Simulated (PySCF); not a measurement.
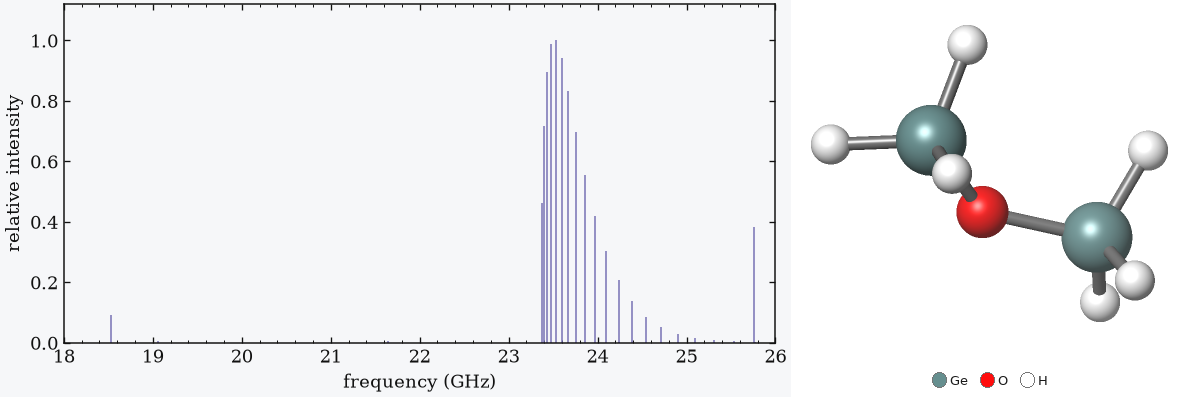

Ge₂H₆O, SMILES [GeH3][O][GeH3], singlet. Simulated rotational absorption lines between 18 and 26 GHz at 3 K: rigid rotor with the equilibrium constants and dipole of one optimised conformer (PBE0-D3(BJ)/def2-SVP, PySCF), commonest isotopes; no centrifugal distortion, hyperfine structure, internal rotation or nuclear-spin weights; lines within 1 MHz of each other are summed.

Question: What are the rotational constants, and what kind of rotor is it?

Answer: Rotational constants A, B, C = 24.57, 1.216, 1.194 GHz; Ray's κ = −1.00, a near-prolate asymmetric top.

Question: Assign the strongest lines, as J(Ka,Kc).

Answer:
```tsv
GHz	upper	lower	type	relative intensity
23.53	5(1,4)	5(0,5)	b	1.00
23.47	4(1,3)	4(0,4)	b	0.99
23.60	6(1,5)	6(0,6)	b	0.94
23.43	3(1,2)	3(0,3)	b	0.90
23.67	7(1,6)	7(0,7)	b	0.83
23.40	2(1,1)	2(0,2)	b	0.72
23.76	8(1,7)	8(0,8)	b	0.70
23.86	9(1,8)	9(0,9)	b	0.55
```

Note: coarse grid, loose stop and no frequency check, small forces are noise and the end may be a saddle.

Time and hardware: the PBE0-D3(BJ)/def2-SVP geometry optimisation behind this (9 atoms in its input) took 33 s of wall time on one thread of Arm Neoverse V1, with a peak memory of 0.43 GiB. The host was shared, so the time is rough.
